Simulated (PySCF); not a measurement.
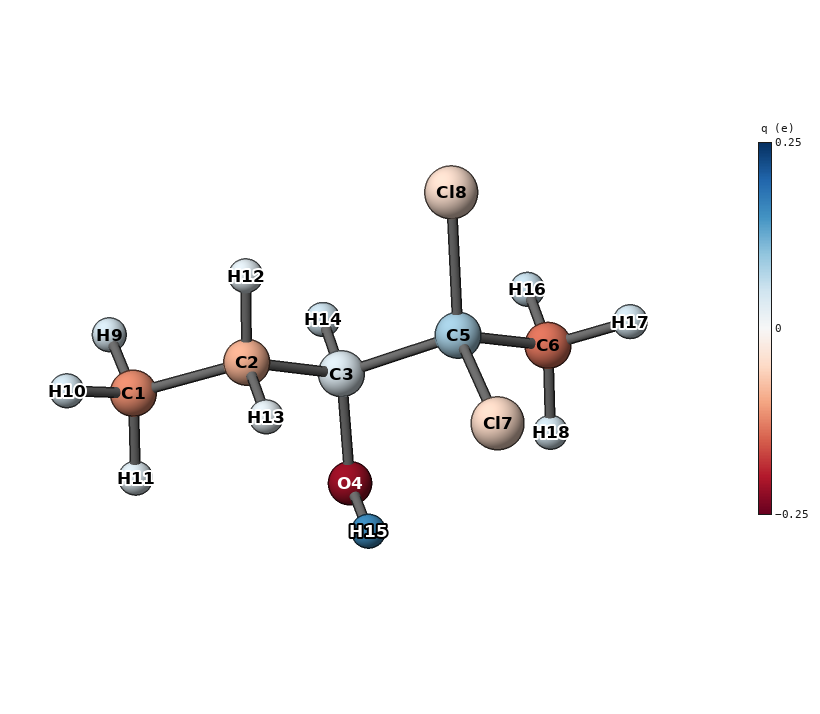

Atoms are coloured by their Hirshfeld charges. The computed structure is the end point of a PBE0-D3(BJ)/def2-SVP optimisation. No frequency run is at hand to confirm it as a minimum. Properties computed with PBE0/pcSseg-1 in acetonitrile (IEF-PCM) (PySCF 2.14.0).

List the Hirshfeld charges.

```json
{"atom": "C1", "value (e)": "−0.12"}
{"atom": "C2", "value (e)": "−0.09"}
{"atom": "C3", "value (e)": "0.03"}
{"atom": "O4", "value (e)": "−0.21"}
{"atom": "C5", "value (e)": "0.08"}
{"atom": "C6", "value (e)": "−0.13"}
{"atom": "Cl7", "value (e)": "−0.05"}
{"atom": "Cl8", "value (e)": "−0.04"}
{"atom": "H9", "value (e)": "0.04"}
{"atom": "H10", "value (e)": "0.04"}
{"atom": "H11", "value (e)": "0.03"}
{"atom": "H12", "value (e)": "0.03"}
{"atom": "H13", "value (e)": "0.03"}
{"atom": "H14", "value (e)": "0.05"}
{"atom": "H15", "value (e)": "0.16"}
{"atom": "H16", "value (e)": "0.06"}
{"atom": "H17", "value (e)": "0.05"}
{"atom": "H18", "value (e)": "0.05"}
```

The PBE0/pcSseg-1 NMR shielding run behind this (18 atoms in its input) needed 55 s of wall time on one thread (processor not recorded).
